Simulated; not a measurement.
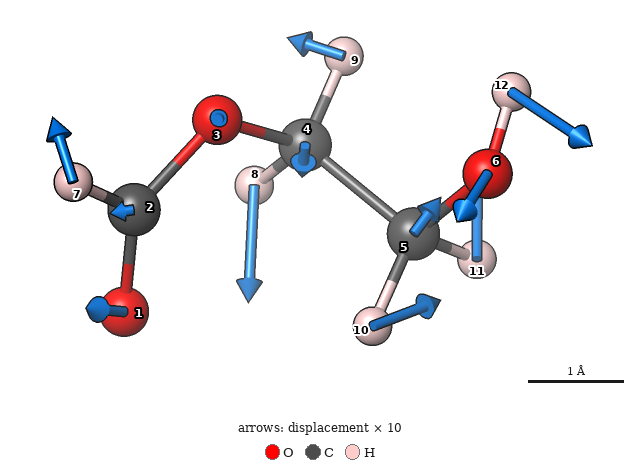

This is a relaxation of C3H6O3 (coarse preliminary run). The starting structure is drawn; blue arrows show the displacements, magnified 10 times. The two geometries are superimposed by the best rigid fit.

The picture is a ball-and-stick view, seen at a tilt.

The start comes from a force field.

The calculation used an electronic-structure code, RKS PBE-D4/def2-SVP.

Input file:
```yaml
crystal:
  periodic: [false, false, false]
  atoms:
    - {symbol: O, position_ang: [1.320900, -1.831300, -0.527000]}
    - {symbol: C, position_ang: [1.481100, -1.187500, 0.524300]}
    - {symbol: O, position_ang: [0.579500, -0.403500, 1.077800]}
    - {symbol: C, position_ang: [-0.657100, -0.255900, 0.378900]}
    - {symbol: C, position_ang: [-0.541100, 0.713600, -0.812400]}
    - {symbol: O, position_ang: [-0.243200, 2.019000, -0.345800]}
    - {symbol: H, position_ang: [2.425900, -1.190500, 1.125900]}
    - {symbol: H, position_ang: [-1.039000, -1.259600, 0.039300]}
    - {symbol: H, position_ang: [-1.425900, 0.086400, 1.065700]}
    - {symbol: H, position_ang: [0.256800, 0.348800, -1.523500]}
    - {symbol: H, position_ang: [-1.477800, 0.763700, -1.397300]}
    - {symbol: H, position_ang: [-0.862200, 2.251900, 0.333500]}
basis:
  gaussian: {orbitals: def2-SVP}
hamiltonian: {xc: pbe, dispersion: d4}
relax: {f_tol: 0.03, max_steps: 200}
```

Question: Which element moves most?

Answer: Hydrogen: up to 0.14 Å, against 0.09 Å for oxygen.

Question: What happened in the run?

Answer: H12 moves most after the best rigid fit: 0.14 Å. Largest moves by element: H 0.14 Å, O 0.09 Å, C 0.05 Å. Some distances before and after: O1–C2 1.243 → 1.211 Å, C2–O3 1.317 → 1.348 Å, O6–H12 0.948 → 0.975 Å, C4–H9 1.086 → 1.110 Å. Among the angles between lasting bonds that change: H8–C4–H9 103.4° → 109.1°, O6–C5–H11 108.1° → 113.2°, O3–C4–H9 109.6° → 104.6°. The energy falls by 4.79 kcal/mol in 6 accepted moves (7 points after the start). Largest force component: 2.4 eV/Å at the start, 0.014 eV/Å at the end. The line search rejected the trial step at point 2 of the run, counted from 0. The run took roughly 40 core-seconds on a shared host.
